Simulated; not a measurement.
Consider Ba.

Input file:

```
crystal:
  lattice:
    - [4.2332088451, 0.0, 0.0]
    - [-2.1166044225, 3.6660663993, 0.0]
    - [0.0, 0.0, 6.8623955318]
  atoms:
    - { symbol: Ba, position: [0.3333333333, 0.6666666667, 0.25] }
    - { symbol: Ba, position: [0.6666666667, 0.3333333333, 0.75] }
hamiltonian:
  xc: lda
  pseudopotentials:
    kind: paw
    paw:
      Ba: "pseudopotentials/Ba.paw"
basis:
  ecutwfc: 420
  fft_grid_basis: typed
kpoints:
  mp_grid: { grid: [14, 14, 8], shift: [0, 0, 0] }
magnetization:
  spin_polarized: false
scf:
  occupations: { method: fermi_dirac, width: 0.1 }
output:
  write_density: true
  write_potential: true
  elf: true
  volumetric_format: npy
```

Below, planes, directions and counts refer to the conventional cell (a = 4.23 Å, b = 4.23 Å, c = 6.86 Å, α = 90.00°, β = 90.00°, γ = 120.00°).

Space group P6₃/mmc; set up as Ba, hcp; a generated structure, not necessarily the stable one.

The calculation used DFT, LDA (PW92), plane waves (420 eV) with PAW, scalar-relativistic.

Q: What can the converged valence pseudo-density and electron localisation function tell about the bonding?

A: Ba–Ba (4.23 Å): ρ at the midpoint is about 0.05 e/Å³; the ELF is about 0.10 at the midpoint; no localised pair shows between them.

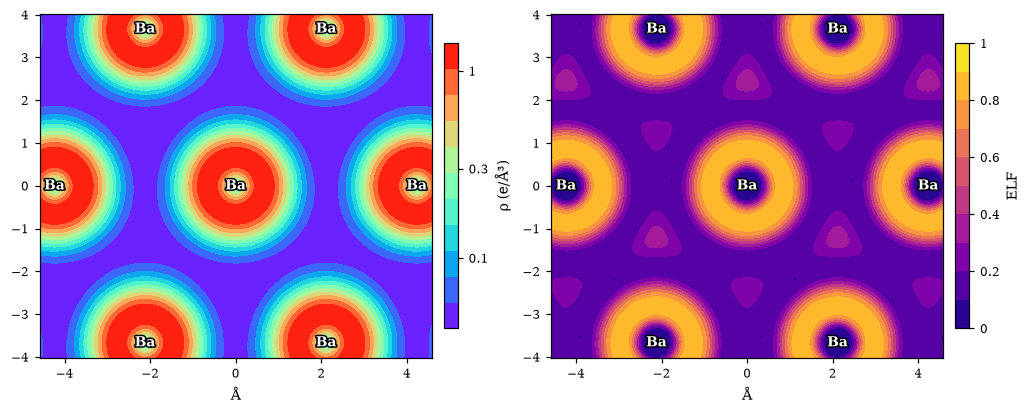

Computed valence pseudo-density and electron localisation function on the (001) plane of the conventional cell, in this order. 

In a PAW calculation such maps are meaningful between the atoms, not at the nuclei.

Time and hardware: the run behind this (2 atoms in its input) took 4.9 s of wall time on 2 threads of Arm Neoverse V2. The host was shared with other jobs. The program was a development build.
